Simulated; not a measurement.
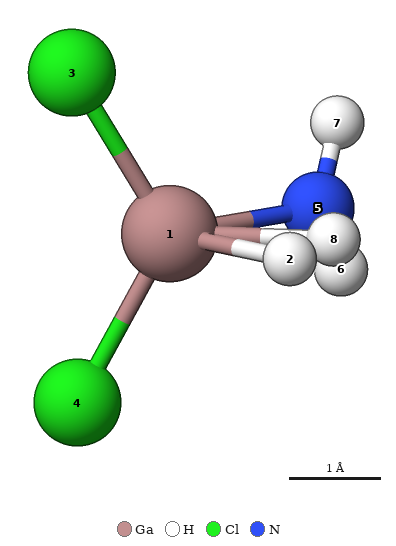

Fig. 1: The input geometry (ball-and-stick view, seen at a tilt; atoms are numbered from 1 in the order of the input). Sticks mark near contacts.

**GaNH$_{4}$Cl$_{2}$: molecular dynamics (part 1 of 4)**

The run: molecular dynamics of GaNH$_{4}$Cl$_{2}$. Method and program: RKS r2SCAN/def2-SVP.

It belongs to a series of runs on one base structure; here: dynamics from the highest image of the converged band. Figures and captions count atoms from 1; the log counts them from 0 in places.

## Log
```
Engine: dft, aarch64-unknown-linux-gnu
Functional definition: r2SCAN
  parameter k0 = 0.174
  parameter k1 = 0.065
  parameter a1 = 4.9479
  exchange = r2scan_x(k0 = k0, k1 = k1, a1 = a1)
  correlation = r2scan_c
1149 factors; their error is unknown
mean field evaluation 1: about -78955.6354 eV, gradient 6.0e1 eV
mean field evaluation 2: about -78926.2108 eV, gradient 1.2e2 eV
mean field evaluation 4: about -78962.4083 eV, gradient 8.4e0 eV
mean field evaluation 8: about -78962.5425 eV, gradient 1.0e-1 eV
mean field evaluation 16: about -78962.4809 eV, gradient 2.0e-4 eV
mean field -78962.48090087 eV, -2901.8176504150 hartree, gradient 8.7e-6 eV, S^2 0.000000; 0 other end points of the search recorded, 0 dependent functions left out
the calculation of the forces begins
reference -78962.48091114 eV, -2901.8176507925 hartree; 38, 38 occupied and 64, 64 virtual orbitals, 1149 factors
md step     0: t =     0.00 fs  T =   300.0 K  F+E_penalty+E_count = -78962.48090087 eV  E_kin = 0.232668 eV  conserved = -78962.24823287 eV  (30 SCF iters)
these checks for a lower state are left out or cut short: starts, cluster_reference, orbital_swaps, neighbouring_geometries, increment
1149 factors; their error is unknown
mean field -78962.47918700 eV, -2901.8175874316 hartree, gradient 2.3e-5 eV, S^2 0.000000; 0 other end points of the search recorded, 0 dependent functions left out
the calculation of the forces begins
reference -78962.47919727 eV, -2901.8175878089 hartree; 38, 38 occupied and 64, 64 virtual orbitals, 1149 factors
md step     1: t =     0.50 fs  T =   297.8 K  F+E_penalty+E_count = -78962.47918700 eV  E_kin = 0.230964 eV  conserved = -78962.24822308 eV  (32 SCF iters)
[... from here on the SCF iterations and repeated set-up lines of each step are left out, up to the last step ...]
md step     2: t =     1.00 fs  T =   291.5 K  F+E_penalty+E_count = -78962.47422000 eV  E_kin = 0.226038 eV  conserved = -78962.24818155 eV  (32 SCF iters)
md step     3: t =     1.50 fs  T =   281.8 K  F+E_penalty+E_count = -78962.46667443 eV  E_kin = 0.218555 eV  conserved = -78962.24811970 eV  (32 SCF iters)
md step     4: t =     2.00 fs  T =   270.1 K  F+E_penalty+E_count = -78962.45753897 eV  E_kin = 0.209486 eV  conserved = -78962.24805294 eV  (32 SCF iters)
md step     5: t =     2.50 fs  T =   257.7 K  F+E_penalty+E_count = -78962.44787484 eV  E_kin = 0.199879 eV  conserved = -78962.24799557 eV  (33 SCF iters)
md step     6: t =     3.00 fs  T =   245.8 K  F+E_penalty+E_count = -78962.43858977 eV  E_kin = 0.190633 eV  conserved = -78962.24795690 eV  (33 SCF iters)
md step     7: t =     3.50 fs  T =   235.1 K  F+E_penalty+E_count = -78962.43029016 eV  E_kin = 0.182351 eV  conserved = -78962.24793915 eV  (33 SCF iters)
md step     8: t =     4.00 fs  T =   226.0 K  F+E_penalty+E_count = -78962.42324643 eV  E_kin = 0.175309 eV  conserved = -78962.24793782 eV  (33 SCF iters)
md step     9: t =     4.50 fs  T =   218.6 K  F+E_penalty+E_count = -78962.41747207 eV  E_kin = 0.169530 eV  conserved = -78962.24794241 eV  (33 SCF iters)
md step    10: t =     5.00 fs  T =   212.7 K  F+E_penalty+E_count = -78962.41288856 eV  E_kin = 0.164947 eV  conserved = -78962.24794121 eV  (33 SCF iters)
md step    11: t =     5.50 fs  T =   208.3 K  F+E_penalty+E_count = -78962.40950874 eV  E_kin = 0.161582 eV  conserved = -78962.24792633 eV  (33 SCF iters)
md step    12: t =     6.00 fs  T =   205.9 K  F+E_penalty+E_count = -78962.40755747 eV  E_kin = 0.159659 eV  conserved = -78962.24789845 eV  (33 SCF iters)
md step    13: t =     6.50 fs  T =   205.8 K  F+E_penalty+E_count = -78962.40745942 eV  E_kin = 0.159592 eV  conserved = -78962.24786773 eV  (33 SCF iters)
md step    14: t =     7.00 fs  T =   208.7 K  F+E_penalty+E_count = -78962.40968060 eV  E_kin = 0.161831 eV  conserved = -78962.24784980 eV  (33 SCF iters)
md step    15: t =     7.50 fs  T =   214.9 K  F+E_penalty+E_count = -78962.41448917 eV  E_kin = 0.166632 eV  conserved = -78962.24785726 eV  (33 SCF iters)
md step    16: t =     8.00 fs  T =   224.2 K  F+E_penalty+E_count = -78962.42176235 eV  E_kin = 0.173870 eV  conserved = -78962.24789242 eV  (33 SCF iters)
md step    17: t =     8.50 fs  T =   236.0 K  F+E_penalty+E_count = -78962.43095183 eV  E_kin = 0.183007 eV  conserved = -78962.24794529 eV  (33 SCF iters)
md step    18: t =     9.00 fs  T =   249.2 K  F+E_penalty+E_count = -78962.44123639 eV  E_kin = 0.193237 eV  conserved = -78962.24799902 eV  (30 SCF iters)
md step    19: t =     9.50 fs  T =   262.7 K  F+E_penalty+E_count = -78962.45178290 eV  E_kin = 0.203745 eV  conserved = -78962.24803799 eV  (31 SCF iters)
md step    20: t =    10.00 fs  T =   275.8 K  F+E_penalty+E_count = -78962.46198783 eV  E_kin = 0.213933 eV  conserved = -78962.24805488 eV  (31 SCF iters)
md step    21: t =    10.50 fs  T =   288.2 K  F+E_penalty+E_count = -78962.47159480 eV  E_kin = 0.223542 eV  conserved = -78962.24805237 eV  (31 SCF iters)
md step    22: t =    11.00 fs  T =   299.9 K  F+E_penalty+E_count = -78962.48065992 eV  E_kin = 0.232621 eV  conserved = -78962.24803928 eV  (31 SCF iters)
md step    23: t =    11.50 fs  T =   311.2 K  F+E_penalty+E_count = -78962.48941184 eV  E_kin = 0.241385 eV  conserved = -78962.24802673 eV  (30 SCF iters)
md step    24: t =    12.00 fs  T =   322.4 K  F+E_penalty+E_count = -78962.49808121 eV  E_kin = 0.250059 eV  conserved = -78962.24802219 eV  (31 SCF iters)
md step    25: t =    12.50 fs  T =   333.6 K  F+E_penalty+E_count = -78962.50677925 eV  E_kin = 0.258752 eV  conserved = -78962.24802701 eV  (31 SCF iters)
md step    26: t =    13.00 fs  T =   344.8 K  F+E_penalty+E_count = -78962.51547050 eV  E_kin = 0.267434 eV  conserved = -78962.24803634 eV  (31 SCF iters)
md step    27: t =    13.50 fs  T =   355.9 K  F+E_penalty+E_count = -78962.52404393 eV  E_kin = 0.276003 eV  conserved = -78962.24804141 eV  (31 SCF iters)
md step    28: t =    14.00 fs  T =   366.7 K  F+E_penalty+E_count = -78962.53244424 eV  E_kin = 0.284410 eV  conserved = -78962.24803398 eV  (31 SCF iters)
md step    29: t =    14.50 fs  T =   377.5 K  F+E_penalty+E_count = -78962.54079505 eV  E_kin = 0.292784 eV  conserved = -78962.24801125 eV  (31 SCF iters)
md step    30: t =    15.00 fs  T =   388.7 K  F+E_penalty+E_count = -78962.54944294 eV  E_kin = 0.301465 eV  conserved = -78962.24797793 eV  (31 SCF iters)
md step    31: t =    15.50 fs  T =   400.9 K  F+E_penalty+E_count = -78962.55888811 eV  E_kin = 0.310944 eV  conserved = -78962.24794424 eV  (31 SCF iters)
md step    32: t =    16.00 fs  T =   414.8 K  F+E_penalty+E_count = -78962.56963031 eV  E_kin = 0.321709 eV  conserved = -78962.24792154 eV  (31 SCF iters)
md step    33: t =    16.50 fs  T =   430.8 K  F+E_penalty+E_count = -78962.58200061 eV  E_kin = 0.334083 eV  conserved = -78962.24791737 eV  (31 SCF iters)
md step    34: t =    17.00 fs  T =   448.9 K  F+E_penalty+E_count = -78962.59605061 eV  E_kin = 0.348118 eV  conserved = -78962.24793227 eV  (31 SCF iters)
md step    35: t =    17.50 fs  T =   468.8 K  F+E_penalty+E_count = -78962.61154250 eV  E_kin = 0.363582 eV  conserved = -78962.24796044 eV  (31 SCF iters)
md step    36: t =    18.00 fs  T =   490.0 K  F+E_penalty+E_count = -78962.62803929 eV  E_kin = 0.380047 eV  conserved = -78962.24799235 eV  (31 SCF iters)
md step    37: t =    18.50 fs  T =   511.9 K  F+E_penalty+E_count = -78962.64504912 eV  E_kin = 0.397029 eV  conserved = -78962.24802027 eV  (31 SCF iters)
md step    38: t =    19.00 fs  T =   533.9 K  F+E_penalty+E_count = -78962.66214615 eV  E_kin = 0.414105 eV  conserved = -78962.24804156 eV  (30 SCF iters)
md step    39: t =    19.50 fs  T =   555.7 K  F+E_penalty+E_count = -78962.67901588 eV  E_kin = 0.430958 eV  conserved = -78962.24805794 eV  (31 SCF iters)
md step    40: t =    20.00 fs  T =   576.8 K  F+E_penalty+E_count = -78962.69542606 eV  E_kin = 0.447353 eV  conserved = -78962.24807348 eV  (31 SCF iters)
md step    41: t =    20.50 fs  T =   597.1 K  F+E_penalty+E_count = -78962.71116124 eV  E_kin = 0.463070 eV  conserved = -78962.24809146 eV  (31 SCF iters)
md step    42: t =    21.00 fs  T =   616.2 K  F+E_penalty+E_count = -78962.72598383 eV  E_kin = 0.477875 eV  conserved = -78962.24810850 eV  (31 SCF iters)
md step    43: t =    21.50 fs  T =   633.8 K  F+E_penalty+E_count = -78962.73967995 eV  E_kin = 0.491563 eV  conserved = -78962.24811697 eV  (31 SCF iters)
md step    44: t =    22.00 fs  T =   649.9 K  F+E_penalty+E_count = -78962.75215972 eV  E_kin = 0.504047 eV  conserved = -78962.24811314 eV  (31 SCF iters)
md step    45: t =    22.50 fs  T =   664.6 K  F+E_penalty+E_count = -78962.76350581 eV  E_kin = 0.515403 eV  conserved = -78962.24810236 eV  (31 SCF iters)
md step    46: t =    23.00 fs  T =   677.9 K  F+E_penalty+E_count = -78962.77388484 eV  E_kin = 0.525787 eV  conserved = -78962.24809808 eV  (31 SCF iters)
md step    47: t =    23.50 fs  T =   690.1 K  F+E_penalty+E_count = -78962.78334004 eV  E_kin = 0.535227 eV  conserved = -78962.24811285 eV  (31 SCF iters)
md step    48: t =    24.00 fs  T =   700.7 K  F+E_penalty+E_count = -78962.79161441 eV  E_kin = 0.543470 eV  conserved = -78962.24814429 eV  (31 SCF iters)
md step    49: t =    24.50 fs  T =   709.2 K  F+E_penalty+E_count = -78962.79820673 eV  E_kin = 0.550036 eV  conserved = -78962.24817034 eV  (31 SCF iters)
md step    50: t =    25.00 fs  T =   715.0 K  F+E_penalty+E_count = -78962.80271016 eV  E_kin = 0.554545 eV  conserved = -78962.24816486 eV  (31 SCF iters)
md step    51: t =    25.50 fs  T =   718.3 K  F+E_penalty+E_count = -78962.80520253 eV  E_kin = 0.557083 eV  conserved = -78962.24811972 eV  (31 SCF iters)
md step    52: t =    26.00 fs  T =   719.9 K  F+E_penalty+E_count = -78962.80636890 eV  E_kin = 0.558317 eV  conserved = -78962.24805188 eV  (31 SCF iters)
md step    53: t =    26.50 fs  T =   721.1 K  F+E_penalty+E_count = -78962.80724593 eV  E_kin = 0.559253 eV  conserved = -78962.24799249 eV  (31 SCF iters)
md step    54: t =    27.00 fs  T =   723.1 K  F+E_penalty+E_count = -78962.80874367 eV  E_kin = 0.560774 eV  conserved = -78962.24796917 eV  (30 SCF iters)
md step    55: t =    27.50 fs  T =   726.2 K  F+E_penalty+E_count = -78962.81121911 eV  E_kin = 0.563228 eV  conserved = -78962.24799086 eV  (31 SCF iters)
md step    56: t =    28.00 fs  T =   730.2 K  F+E_penalty+E_count = -78962.81433200 eV  E_kin = 0.566287 eV  conserved = -78962.24804479 eV  (31 SCF iters)
md step    57: t =    28.50 fs  T =   733.8 K  F+E_penalty+E_count = -78962.81723305 eV  E_kin = 0.569127 eV  conserved = -78962.24810576 eV  (32 SCF iters)
md step    58: t =    29.00 fs  T =   736.0 K  F+E_penalty+E_count = -78962.81896699 eV  E_kin = 0.570823 eV  conserved = -78962.24814432 eV  (29 SCF iters)
md step    59: t =    29.50 fs  T =   736.0 K  F+E_penalty+E_count = -78962.81893586 eV  E_kin = 0.570797 eV  conserved = -78962.24813910 eV  (32 SCF iters)
md step    60: t =    30.00 fs  T =   733.8 K  F+E_penalty+E_count = -78962.81721222 eV  E_kin = 0.569118 eV  conserved = -78962.24809422 eV  (32 SCF iters)
md step    61: t =    30.50 fs  T =   730.4 K  F+E_penalty+E_count = -78962.81447882 eV  E_kin = 0.566442 eV  conserved = -78962.24803696 eV  (32 SCF iters)
md step    62: t =    31.00 fs  T =   726.7 K  F+E_penalty+E_count = -78962.81160826 eV  E_kin = 0.563605 eV  conserved = -78962.24800311 eV  (32 SCF iters)
md step    63: t =    31.50 fs  T =   723.5 K  F+E_penalty+E_count = -78962.80910395 eV  E_kin = 0.561085 eV  conserved = -78962.24801905 eV  (32 SCF iters)
md step    64: t =    32.00 fs  T =   720.3 K  F+E_penalty+E_count = -78962.80671681 eV  E_kin = 0.558639 eV  conserved = -78962.24807805 eV  (32 SCF iters)
md step    65: t =    32.50 fs  T =   716.1 K  F+E_penalty+E_count = -78962.80354389 eV  E_kin = 0.555398 eV  conserved = -78962.24814609 eV  (32 SCF iters)
md step    66: t =    33.00 fs  T =   709.6 K  F+E_penalty+E_count = -78962.79854891 eV  E_kin = 0.550365 eV  conserved = -78962.24818391 eV  (32 SCF iters)
md step    67: t =    33.50 fs  T =   700.1 K  F+E_penalty+E_count = -78962.79115083 eV  E_kin = 0.542978 eV  conserved = -78962.24817250 eV  (32 SCF iters)
md step    68: t =    34.00 fs  T =   687.8 K  F+E_penalty+E_count = -78962.78153158 eV  E_kin = 0.533414 eV  conserved = -78962.24811718 eV  (32 SCF iters)
md step    69: t =    34.50 fs  T =   673.7 K  F+E_penalty+E_count = -78962.77055598 eV  E_kin = 0.522513 eV  conserved = -78962.24804274 eV  (32 SCF iters)
md step    70: t =    35.00 fs  T =   659.4 K  F+E_penalty+E_count = -78962.75939062 eV  E_kin = 0.511413 eV  conserved = -78962.24797807 eV  (32 SCF iters)
md step    71: t =    35.50 fs  T =   646.1 K  F+E_penalty+E_count = -78962.74904287 eV  E_kin = 0.501098 eV  conserved = -78962.24794523 eV  (32 SCF iters)
md step    72: t =    36.00 fs  T =   634.5 K  F+E_penalty+E_count = -78962.74001925 eV  E_kin = 0.492070 eV  conserved = -78962.24794944 eV  (32 SCF iters)
md step    73: t =    36.50 fs  T =   624.4 K  F+E_penalty+E_count = -78962.73226263 eV  E_kin = 0.484290 eV  conserved = -78962.24797233 eV  (32 SCF iters)
md step    74: t =    37.00 fs  T =   615.6 K  F+E_penalty+E_count = -78962.72543217 eV  E_kin = 0.477448 eV  conserved = -78962.24798400 eV  (32 SCF iters)
md step    75: t =    37.50 fs  T =   607.8 K  F+E_penalty+E_count = -78962.71934652 eV  E_kin = 0.471380 eV  conserved = -78962.24796609 eV  (32 SCF iters)
md step    76: t =    38.00 fs  T =   601.3 K  F+E_penalty+E_count = -78962.71427042 eV  E_kin = 0.466348 eV  conserved = -78962.24792196 eV  (32 SCF iters)
md step    77: t =    38.50 fs  T =   597.0 K  F+E_penalty+E_count = -78962.71085509 eV  E_kin = 0.462977 eV  conserved = -78962.24787848 eV  (30 SCF iters)
md step    78: t =    39.00 fs  T =   595.6 K  F+E_penalty+E_count = -78962.70975434 eV  E_kin = 0.461892 eV  conserved = -78962.24786245 eV  (31 SCF iters)
md step    79: t =    39.50 fs  T =   597.4 K  F+E_penalty+E_count = -78962.71121268 eV  E_kin = 0.463330 eV  conserved = -78962.24788221 eV  (32 SCF iters)
md step    80: t =    40.00 fs  T =   602.2 K  F+E_penalty+E_count = -78962.71493903 eV  E_kin = 0.467018 eV  conserved = -78962.24792127 eV  (31 SCF iters)
md step    81: t =    40.50 fs  T =   609.1 K  F+E_penalty+E_count = -78962.72034962 eV  E_kin = 0.472395 eV  conserved = -78962.24795483 eV  (31 SCF iters)
md step    82: t =    41.00 fs  T =   617.6 K  F+E_penalty+E_count = -78962.72693283 eV  E_kin = 0.478961 eV  conserved = -78962.24797169 eV  (32 SCF iters)
md step    83: t =    41.50 fs  T =   627.2 K  F+E_penalty+E_count = -78962.73443349 eV  E_kin = 0.486458 eV  conserved = -78962.24797527 eV  (32 SCF iters)
md step    84: t =    42.00 fs  T =   638.0 K  F+E_penalty+E_count = -78962.74279696 eV  E_kin = 0.494818 eV  conserved = -78962.24797925 eV  (31 SCF iters)
md step    85: t =    42.50 fs  T =   649.8 K  F+E_penalty+E_count = -78962.75195660 eV  E_kin = 0.503960 eV  conserved = -78962.24799668 eV  (31 SCF iters)
md step    86: t =    43.00 fs  T =   662.2 K  F+E_penalty+E_count = -78962.76163500 eV  E_kin = 0.513606 eV  conserved = -78962.24802938 eV  (31 SCF iters)
md step    87: t =    43.50 fs  T =   674.7 K  F+E_penalty+E_count = -78962.77130569 eV  E_kin = 0.523236 eV  conserved = -78962.24806955 eV  (32 SCF iters)
md step    88: t =    44.00 fs  T =   686.3 K  F+E_penalty+E_count = -78962.78032854 eV  E_kin = 0.532229 eV  conserved = -78962.24809918 eV  (32 SCF iters)
md step    89: t =    44.50 fs  T =   696.4 K  F+E_penalty+E_count = -78962.78821960 eV  E_kin = 0.540117 eV  conserved = -78962.24810253 eV  (32 SCF iters)
md step    90: t =    45.00 fs  T =   705.1 K  F+E_penalty+E_count = -78962.79489375 eV  E_kin = 0.546817 eV  conserved = -78962.24807650 eV  (31 SCF iters)
md step    91: t =    45.50 fs  T =   712.6 K  F+E_penalty+E_count = -78962.80071866 eV  E_kin = 0.552685 eV  conserved = -78962.24803336 eV  (32 SCF iters)
md step    92: t =    46.00 fs  T =   719.9 K  F+E_penalty+E_count = -78962.80631419 eV  E_kin = 0.558314 eV  conserved = -78962.24800043 eV  (32 SCF iters)
md step    93: t =    46.50 fs  T =   727.4 K  F+E_penalty+E_count = -78962.81215275 eV  E_kin = 0.564153 eV  conserved = -78962.24799973 eV  (32 SCF iters)
md step    94: t =    47.00 fs  T =   735.2 K  F+E_penalty+E_count = -78962.81822993 eV  E_kin = 0.570199 eV  conserved = -78962.24803084 eV  (31 SCF iters)
md step    95: t =    47.50 fs  T =   742.7 K  F+E_penalty+E_count = -78962.82407360 eV  E_kin = 0.576004 eV  conserved = -78962.24806919 eV  (32 SCF iters)
md step    96: t =    48.00 fs  T =   749.2 K  F+E_penalty+E_count = -78962.82911656 eV  E_kin = 0.581032 eV  conserved = -78962.24808443 eV  (30 SCF iters)
md step    97: t =    48.50 fs  T =   754.4 K  F+E_penalty+E_count = -78962.83316062 eV  E_kin = 0.585099 eV  conserved = -78962.24806112 eV  (32 SCF iters)
md step    98: t =    49.00 fs  T =   758.9 K  F+E_penalty+E_count = -78962.83660180 eV  E_kin = 0.588592 eV  conserved = -78962.24800980 eV  (32 SCF iters)
md step    99: t =    49.50 fs  T =   763.7 K  F+E_penalty+E_count = -78962.84026843 eV  E_kin = 0.592310 eV  conserved = -78962.24795889 eV  (32 SCF iters)
md step   100: t =    50.00 fs  T =   769.8 K  F+E_penalty+E_count = -78962.84499047 eV  E_kin = 0.597055 eV  conserved = -78962.24793562 eV  (32 SCF iters)
md step   101: t =    50.50 fs  T =   777.8 K  F+E_penalty+E_count = -78962.85116567 eV  E_kin = 0.603212 eV  conserved = -78962.24795327 eV  (32 SCF iters)
md step   102: t =    51.00 fs  T =   787.2 K  F+E_penalty+E_count = -78962.85854160 eV  E_kin = 0.610536 eV  conserved = -78962.24800582 eV  (31 SCF iters)
md step   103: t =    51.50 fs  T =   797.2 K  F+E_penalty+E_count = -78962.86631313 eV  E_kin = 0.618245 eV  conserved = -78962.24806828 eV  (31 SCF iters)
md step   104: t =    52.00 fs  T =   806.4 K  F+E_penalty+E_count = -78962.87351023 eV  E_kin = 0.625402 eV  conserved = -78962.24810841 eV  (31 SCF iters)
md step   105: t =    52.50 fs  T =   814.1 K  F+E_penalty+E_count = -78962.87948956 eV  E_kin = 0.631383 eV  conserved = -78962.24810610 eV  (31 SCF iters)
md step   106: t =    53.00 fs  T =   820.3 K  F+E_penalty+E_count = -78962.88424716 eV  E_kin = 0.636182 eV  conserved = -78962.24806532 eV  (31 SCF iters)
md step   107: t =    53.50 fs  T =   825.6 K  F+E_penalty+E_count = -78962.88834466 eV  E_kin = 0.640327 eV  conserved = -78962.24801775 eV  (31 SCF iters)
md step   108: t =    54.00 fs  T =   830.9 K  F+E_penalty+E_count = -78962.89244362 eV  E_kin = 0.644444 eV  conserved = -78962.24799957 eV  (30 SCF iters)
md step   109: t =    54.50 fs  T =   836.5 K  F+E_penalty+E_count = -78962.89676225 eV  E_kin = 0.648736 eV  conserved = -78962.24802584 eV  (31 SCF iters)
md step   110: t =    55.00 fs  T =   841.7 K  F+E_penalty+E_count = -78962.90086142 eV  E_kin = 0.652785 eV  conserved = -78962.24807678 eV  (31 SCF iters)
md step   111: t =    55.50 fs  T =   845.6 K  F+E_penalty+E_count = -78962.90393953 eV  E_kin = 0.655823 eV  conserved = -78962.24811662 eV  (31 SCF iters)
md step   112: t =    56.00 fs  T =   847.5 K  F+E_penalty+E_count = -78962.90538939 eV  E_kin = 0.657273 eV  conserved = -78962.24811665 eV  (31 SCF iters)
```

The r2SCAN/def2-SVP dynamics run behind this (8 atoms in its input) took 5.7 min (wall time) on 4 threads of Arm Neoverse V2, with a peak memory of 0.2 GiB. Launch command: `dft run input.yaml --threads 4 --pin off --max-ram 5120MiB --backend cpu --events-out ev --progress --plain --runs-dir out`. The host was shared, and the program was a development build.
